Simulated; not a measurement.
GeSi: Wannier-function calculation

- system: GeSi (Pmma, 4 atoms in the cell)
- method: maximally localised Wannier functions of PBE bands, plane waves, PAW, no spin polarisation

The structure was built on a prototype by a generator. The geometry comes from this level: r2SCAN. It belongs to a series of runs on one base structure; here: all s p, disentangled. Figures and captions count atoms from 1; the log counts them from 0 in places.

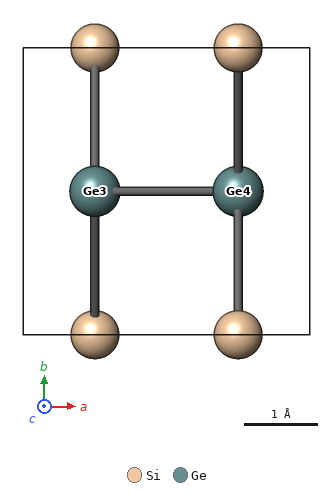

Figure 1. The input geometry (ball-and-stick view of the cell of the calculation, along the c axis; atoms are numbered from 1 in the order of the input). An atom can appear more than once, as a periodic image.

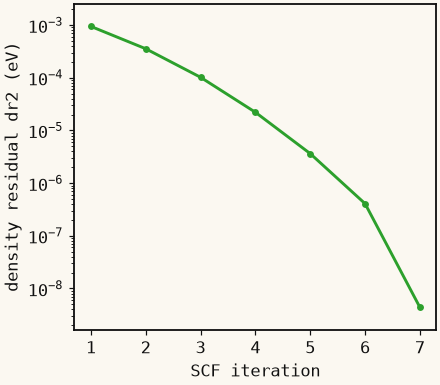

Figure 2. Convergence of the self-consistent field: density residual dr2 against the SCF iteration. The residual falls at every step.

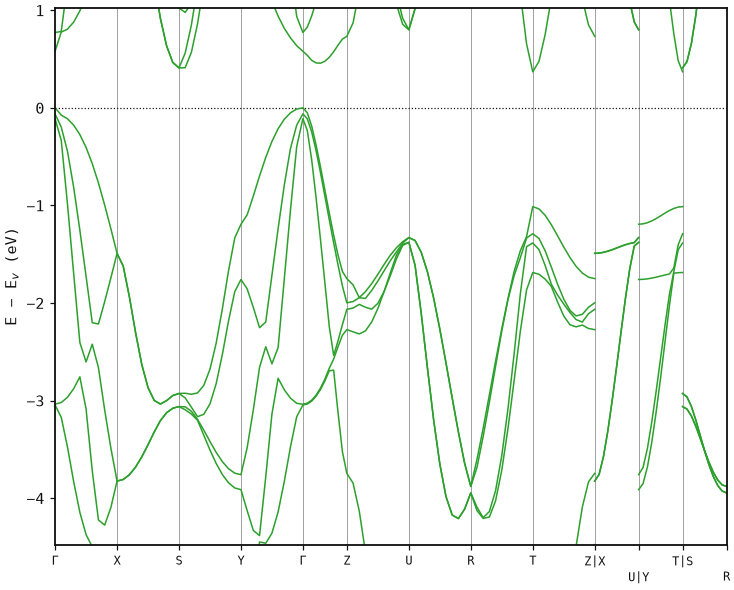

Figure 3. Band structure along Γ–X–S–Y–Γ–Z–U–R–T–Z|X–U|Y–T|S–R, with energies from the valence-band top. There is a gap of 0.37 eV on this path, indirect, from Γ to T.

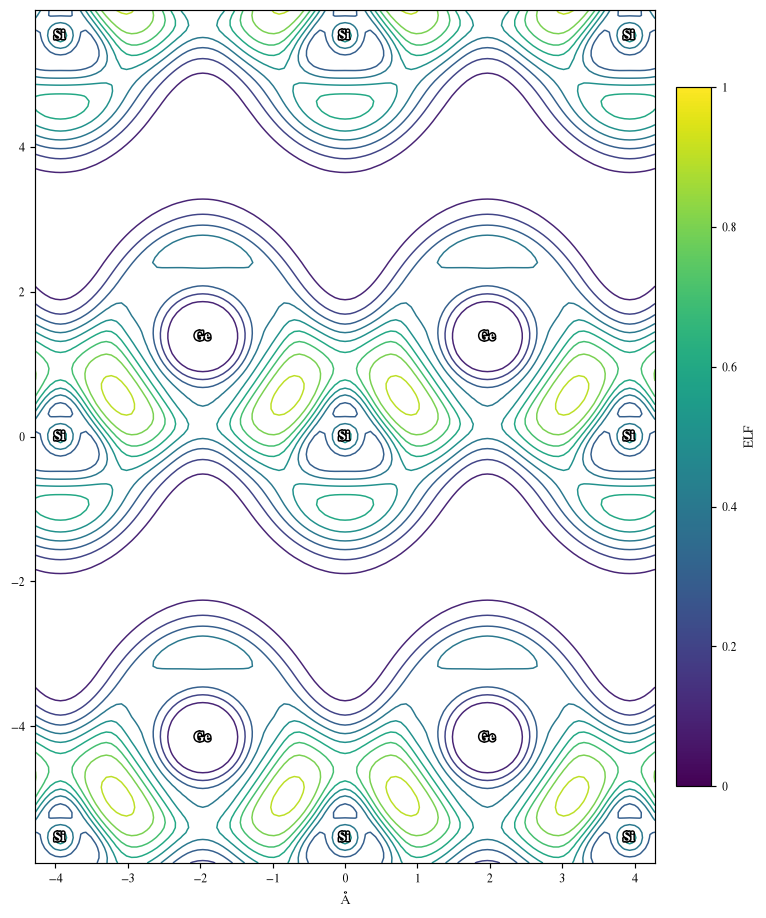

Figure 4. Electron localisation function on the (100) plane of the conventional cell. The section cuts through Si and Ge sites. Si–Ge (2.40 Å): the ELF peaks at about 0.95 between the atoms, which marks a shared electron pair. Core electrons are frozen (PAW), so the fields are smoothed inside the atomic spheres.

The input and output of the run follow.

**Input**
```yaml
crystal:
  lattice:
    - [3.925281352, 0.0, 0.0]
    - [0.0, 3.9305886215, 0.0]
    - [0.0, 0.0, 5.5368564576]
  atoms:
    - { symbol: Si, position: [0.75, 0.0, 0.8799877308] }
    - { symbol: Si, position: [0.25, 0.0, 0.1200122692] }
    - { symbol: Ge, position: [0.25, 0.5, 0.3693836835] }
    - { symbol: Ge, position: [0.75, 0.5, 0.6306163165] }
kpoints:
  mp_grid: { grid: [6, 6, 4] }
  band_path:
    path:
      - [[0.0, 0.0, 0.0], [0.5, -2.408505879617e-34, 3.083745658139e-34], [0.5, 0.5, 1.109209940611e-33], [-3.314666718199e-51, 0.5, 8.008353747972e-34], [0.0, 0.0, 0.0], [1.805184444151e-50, 5.683329062728e-51, 0.5], [0.5, -2.408505879617e-34, 0.5], [0.5, 0.5, 0.5], [1.805184444151e-50, 0.5, 0.5], [1.805184444151e-50, 5.683329062728e-51, 0.5]]
      - [[0.5, -2.408505879617e-34, 3.083745658139e-34], [0.5, -2.408505879617e-34, 0.5]]
      - [[-3.314666718199e-51, 0.5, 8.008353747972e-34], [1.805184444151e-50, 0.5, 0.5]]
      - [[0.5, 0.5, 1.109209940611e-33], [0.5, 0.5, 0.5]]
    npoints: 10
hamiltonian:
  xc: pbe
scf:
  occupations: { method: fixed }
  n_extra_bands: 16
output:
  forces: false
  stress: false
  eigenvalues: true
  wannier:
    kmesh: [4, 4, 4]
    projections:
      - { species: Ge, l: s, shell: 4 }
      - { species: Ge, l: p, shell: 4 }
      - { species: Si, l: s, shell: 3 }
      - { species: Si, l: p, shell: 3 }
    minimise: true
    write_hr: true
    conv_tol: 1.0e-08
    max_iter: 3000
    disentanglement: { window: [-18.5, 23.87], frozen_window: [-0.5, 9.37] }
  write_density: true
  write_potential: true
  elf: true
  volumetric_format: npy
```

**File wannier.win**
```
! dft wannier90 interface
! projections by site (counted from 0) and shell: 2 4S, 3 4S, 2 4P, 3 4P, 0 3S, 1 3S, 0 3P, 1 3P
! states of the run's bands (counted from 1): 1-2, 11-41
num_bands = 33
num_wann  = 16
num_iter  = 2000
conv_tol = 1e-8
conv_window = 5
dis_win_min = -18.5
dis_win_max = 23.87
dis_froz_min = -0.5
dis_froz_max = 9.37
dis_num_iter = 10000
guiding_centres = true
write_hr = true

begin unit_cell_cart
Ang
              3.925281352                      0.0                      0.0
                      0.0             3.9305886215                      0.0
                      0.0                      0.0             5.5368564576
end unit_cell_cart

begin atoms_frac
Si                      0.75                      0.0             0.8799877308
Si                      0.25                      0.0             0.1200122692
Ge                      0.25                      0.5             0.3693836835
Ge                      0.75                      0.5             0.6306163165
end atoms_frac

mp_grid = 4 4 4
```

Run as:
```bash
dft run input.yaml --threads 4 --pin off --max-ram 3686MiB --backend cpu --events-out ev --progress --plain --runs-dir out
```

**What the program printed**
```
scf.n_extra_bands = 16 over 18 filled bands (N_el = 36.0): the run solves 34 bands
Engine: dft, aarch64-unknown-linux-gnu
Pseudopotentials: kind: paw
Pseudopotential: Si, paw, valence charge 4, recommended cutoff 420 eV (normal), Si.paw
Pseudopotential: Ge, paw, valence charge 14, recommended cutoff 420 eV (normal), Ge.paw
Functional definition: PBE
  parameter kappa = 0.804
  parameter beta = 0.06672455060314922
  exchange = pbe_x(kappa = kappa, mu = beta*pi^2/3)
  correlation = pbe_c(beta = beta)
Crystal: 4 atoms, lattice volume = 85.426 Å³
Basis set: ecut = 420 eV, 1691 PW (Γ)
Bands: 34, of which v1, the nominal top of the filled ones, is band 18 counted from 1 (17 counted from 0)
Symmetry: 8 space group operations
Space group: Pmma (ITA 51), of the structure as read, at distance tolerance 4.4e-5 Å
k-points: 48 of 144
Non-local potential: Si, projectors of the file, l = 0: 2, l = 1: 2, l = 2: 2
Non-local potential: Ge, projectors of the file, l = 0: 2, l = 1: 2, l = 2: 3, l = 3: 1
PAW form: soft (Blöchl's): semilocal exchange-correlation on the pseudo side does not see the compensation charge
PAW one-centre angular grid: Si, 110 points (default); XC on 64 Gauss nodes
PAW one-centre angular grid: Ge, 590 points (default); XC on 64 Gauss nodes
Initial density: superposition of atomic densities (neutral atoms: chi_scale 0, normalization atom), corrected by the library's trained network
Initial wavefunctions: pseudopotential atomic-orbital guess
Functional: x = pbe(κ = 0.804, μ = 0.2195149727645171), c = pbe(β = 0.06672455060314922)
SCF iter   1: F=—  HF=-9861.476470 eV  |F-HF|=—  |Δ(HF+E_count)|=         —  Δρ=1.13e-3  dr2=9.42e-4  ethr=1.77e-3  ⟨swp⟩=4.1  Hψ=6063  notcnv=0  defer=660
preconditioner: auto → Resta (q_TF=auto, 2.362 Å⁻¹)  ε∞=2.6  [insulator: Δε(μ)=0.372 eV  Ē_g=12.854 eV  n_scr=20 (ndim 8)  ℏωp=16.1 eV  f_vac=0.004  ε∞_Penn≈2.6]
SCF iter   2: F=—  HF=-9861.476113 eV  |F-HF|=—  |Δ(HF+E_count)|=   3.57e-4  Δρ=7.39e-4  dr2=3.55e-4  ethr=2.62e-6  ⟨swp⟩=2.0  Hψ=2976  notcnv=0  defer=672
SCF iter   3: F=—  HF=-9861.476060 eV  |F-HF|=—  |Δ(HF+E_count)|=   5.31e-5  Δρ=3.64e-4  dr2=1.02e-4  ethr=9.86e-7  ⟨swp⟩=2.0  Hψ=1774  notcnv=0  defer=662
SCF iter   4: F=—  HF=-9861.476102 eV  |F-HF|=—  |Δ(HF+E_count)|=   4.23e-5  Δρ=1.54e-4  dr2=2.21e-5  ethr=2.82e-7  ⟨swp⟩=2.8  Hψ=1988  notcnv=0  defer=491
SCF iter   5: F=—  HF=-9861.476106 eV  |F-HF|=—  |Δ(HF+E_count)|=   3.95e-6  Δρ=7.99e-5  dr2=3.63e-6  ethr=6.13e-8  ⟨swp⟩=2.2  Hψ=1403  notcnv=0  defer=477
SCF iter   6: F=—  HF=-9861.476105 eV  |F-HF|=—  |Δ(HF+E_count)|=   1.26e-6  Δρ=2.19e-5  dr2=4.08e-7  ethr=1.01e-8  ⟨swp⟩=2.0  Hψ=1913  notcnv=0  defer=477
SCF iter   7: F=-9861.476105 eV  HF=-9861.476105 eV  |F-HF|=4.16e-9  |Δ(HF+E_count)|=   1.07e-7  Δρ=2.83e-6  dr2=4.39e-9  ethr=2.78e-10  ⟨swp⟩=10.2  Hψ=9006  notcnv=0
SCF 1 converged in 7 iterations: F = -9861.476105 eV  dr2 = 4.39e-9
  greatest PAW one-centre occupation: 0.998 electrons in one spin orbital (limit 2), on the Ge atom at site 3 (counted from 0), in its partial waves of l = 2
NSCF: frozen V_eff on 124 k-points
NSCF: frozen V_eff on 31 k-points
the Wannier pass solved 31 of the 64 points of its mesh, and has the states at the others by symmetry: states obtained by the crystal's operations at points that were solved too leave a residual of 3.34e-13 eV (read by the count's bands and the next), within 1.11e-5 eV
NSCF: frozen V_eff on 31 k-points
the Wannier pass solved 31 of the 64 points of its mesh, and has the states at the others by symmetry: states obtained by the crystal's operations at points that were solved too leave a residual of 3.21e-13 eV (read by the count's bands and the next), within 1.11e-5 eV
SCF converged after 7 iterations
Free energy (F): -9861.476105 eV
Harris-Foulkes:  -9861.476105 eV  (|F-HF|=4.16e-9)
Internal energy: -9861.476105 eV  (E = F + TS)
E sigma→0 (E₀):  -9861.476105 eV
Fermi energy:    7.495985 eV
--- Per-component energies (eV) ---
  E_band       = -304.493872
  E_kinetic    = 303.750577
  E_local      = -5649.732739  (includes V_loc(G=0)·N_el)
  E_nonlocal   = 889.662975
  E_hartree    = 2503.451707
  E_xc         = -261.563739
  E_vxc        = -222.812134  (∫ρ·V_xc dr)
  E_paw        = -5066.013248  (= ΣΔE_a)
  E_vpaw       = -632.271853  (= ΣTr[D̂ρ^β])
  E_aug_tail   = 0.000590  (compensation charges beyond the density's cutoff)
  E_ewald      = -2581.032229
  E_smearing   = -0.000000  (= −TS)
  E_closure    = 0.000000  (closes the sum)
  Σ components = -9861.476105   (vs F -9861.476105, Δ=0.00e0)
--- Band table (eV; the first three rows and the last of 48) ---
  k-point 0: bands = ["-17.0793", "-16.9931", "-16.9813", "-16.9486", "-16.9355", "-16.8859", "-16.8418", "-16.8354", "-16.8283", "-16.7638", "-4.9333", "-0.9255", "-0.8406", "4.4504", "4.4583", "7.3851", "7.4340", "7.4960", "8.0758", "8.2679", "9.1282", "9.9850", "10.0004", "10.0940", "14.6029", "15.6332", "16.0053", "17.0245", "17.2131", "18.1792", "18.5190", "18.6711", "19.3357", "19.6058"]
  k-point 1: bands = ["-17.0791", "-16.9931", "-16.9814", "-16.9486", "-16.9353", "-16.8861", "-16.8419", "-16.8354", "-16.8280", "-16.7641", "-4.6761", "-2.5732", "1.1313", "4.6969", "4.7153", "5.7032", "6.5924", "6.6540", "7.9737", "8.9166", "9.6042", "10.6580", "11.1573", "11.1614", "14.4262", "15.4902", "15.5038", "15.7558", "15.8068", "17.4021", "18.8353", "18.9186", "18.9196", "19.5022"]
  k-point 2: bands = ["-17.0788", "-16.9930", "-16.9816", "-16.9485", "-16.9351", "-16.8864", "-16.8420", "-16.8355", "-16.8277", "-16.7643", "-4.0814", "-3.6560", "3.0188", "3.7497", "5.2229", "5.4311", "5.4975", "5.7460", "8.2293", "8.7335", "10.4293", "10.6233", "12.9067", "13.1794", "13.2914", "13.5974", "14.4283", "15.3849", "16.0428", "17.9940", "18.1441", "18.4602", "19.9109", "20.0483"]
  k-point 47: bands = ["-17.0403", "-17.0403", "-16.9564", "-16.9564", "-16.8918", "-16.8918", "-16.8541", "-16.8541", "-16.7967", "-16.7967", "-1.1307", "-1.1307", "-0.4168", "-0.4168", "3.5493", "3.5493", "3.6154", "3.6154", "11.7547", "11.7547", "11.9671", "11.9671", "12.1664", "12.1664", "12.4088", "12.4088", "17.3385", "17.3385", "18.9352", "18.9352", "19.7064", "19.7064", "21.1216", "21.1216"]
Wannier search: line search 1 of at most 3000: gauge-dependent spread (as the search counts it) 11.4155910 Å², largest recent change 3.4e0 Å² and fall left 7.4e-3 Å² against conv_tol 1.0e-8 Å², 0 stops escaped
WARN: [file] by an estimate from the overlaps, the levels of the selected subspace lie 0.032 eV from the frozen bands on average, midway between mesh points. Up to 0.02 eV counts as a good interpolation. More projections, another frozen window or a finer output.wannier.kmesh can bring them closer
```

**File wannier.spreads.toml**
```
omega_i_ang2 = 22.98761804564333
omega_d_ang2 = 0.06766036534196904
omega_od_ang2 = 3.3889718954291403
omega_total_ang2 = 26.44425030641444
least_projectability = 0.6505379766618484
b_vectors_match_mmn = true
n_iter = 35
converged = true
rejected_fitted_steps = 2
dis_converged = true
dis_n_iter = 253
dis_n_moved = 0
dis_level_miss = 0.03170107104450226

[[wannier]]
r = [0.32613859143653295, -0.0000000003423001466531388, 1.09627065181756]
spread = 1.6221623310225852

[[wannier]]
r = [3.5991427611296607, 0.000000001732264770407717, 4.440585808783363]
spread = 1.6221623366682962

[[wannier]]
r = [2.2887792726333385, 0.0000000010793534734575316, 4.440585801668762]
spread = 1.6221623393159206

[[wannier]]
r = [1.6365020811686575, 0.0000000009854047241433955, 1.096270652809961]
spread = 1.6221623410382584

[[wannier]]
r = [2.9439610116431143, -0.644809688050488, 5.367571363063643]
spread = 1.6235178911959167

[[wannier]]
r = [0.9813203406737375, -0.6448096864752461, 0.16928509320575066]
spread = 1.6235178925581486

[[wannier]]
r = [0.9813203390991702, 0.6448096857091616, 0.1692850916388223]
spread = 1.6235178933277141

[[wannier]]
r = [2.9439610108373206, 0.6448096848515614, 5.367571367299125]
spread = 1.6235178942219335

[[wannier]]
r = [3.5365096205197615, 1.9652943081632164, 3.9452347339507314]
spread = 1.6779628931076118

[[wannier]]
r = [1.573868939908493, 1.9652943243532328, 1.5916217185410986]
spread = 1.6779628943704417

[[wannier]]
r = [2.3514124180964364, 1.9652943075643252, 3.9452347427577803]
spread = 1.6779629047962885

[[wannier]]
r = [0.3887717386288197, 1.9652943163547203, 1.5916217200777387]
spread = 1.6779629048705909

[[wannier]]
r = [0.9813203332382947, 2.5521025430704496, 2.4363116219214778]
spread = 1.6874194456778469

[[wannier]]
r = [2.9439610090314883, 1.3784860718367706, 3.100544846651152]
spread = 1.6874194470351682

[[wannier]]
r = [2.9439610085114, 2.552102555616366, 3.1005448543782097]
spread = 1.6874194483055085

[[wannier]]
r = [0.9813203402405489, 1.3784860578730536, 2.436311592188561]
spread = 1.687419448902121

[[curvature_check]]
after_line_search = 19
omega_tilde_before_ang2 = 8.121521245792884
krylov_steps = 63
lowest_ritz_value_ang2 = -2.833126874821258
residual_ang2 = 1.528447645487721e-18
settled = true
first_negative_step = 3
curvature_along_ang2 = -2.510428699928195
angle_rad = 0.9752987403667001
omega_tilde_after_ang2 = 6.096055311658403
outcome = "escaped"

[[curvature_check]]
after_line_search = 35
omega_tilde_before_ang2 = 3.4566322607711095
krylov_steps = 36
lowest_ritz_value_ang2 = 1.1583926020632929
residual_ang2 = 9.596204243135127e-9
settled = true
outcome = "no-negative-curvature"
```

**Summary**

- outcome: converged
- space group (tolerance 0.01 Å): Pmma (51)
- electrons treated: 36
- free energy: −9861.4761 eV
- total spread of the Wannier functions: 26.444 Å²
- Fermi energy: 7.496 eV
- gap on the k-point mesh: 0.37 eV
- hardware: 4 threads of Arm Neoverse V1, 24 GiB of memory available, shared host
- wall time: 11 s (CPU time 42 s)
- peak memory: 0.46 GiB
